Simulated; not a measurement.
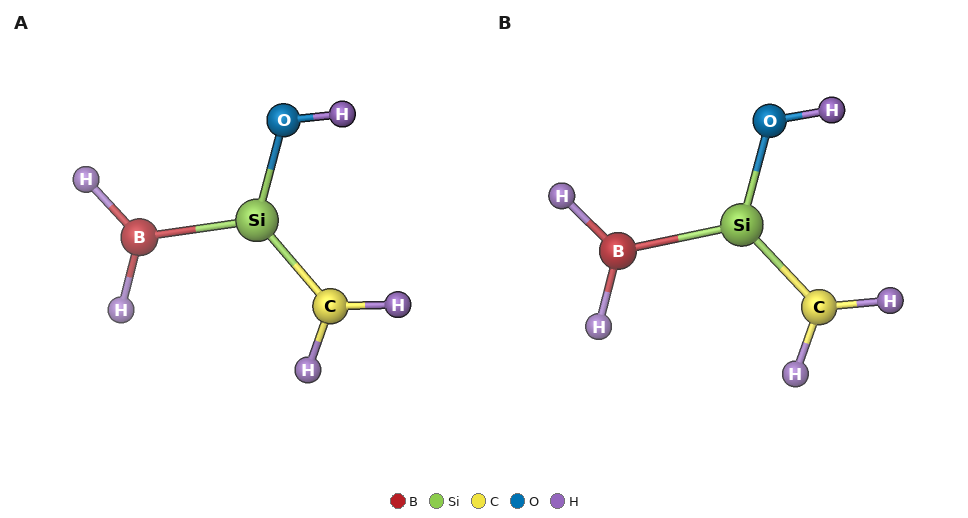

Distant atoms are faded towards the background colour. Computed geometry: PBE-D4/def2-SVP optimisation. No frequency run is at hand to confirm it as a minimum.

Question: Can A be turned into B by a rotation alone?

Answer: Yes. They are the same structure, CH5BOSi, seen from two directions. With point group Cs it is achiral, so its mirror image would be the same too.

Run time: the calculation behind this (9 atoms in its input) took 12 s (wall time) on 2 threads of Arm Neoverse V1. The host was shared, and the program was a development build.
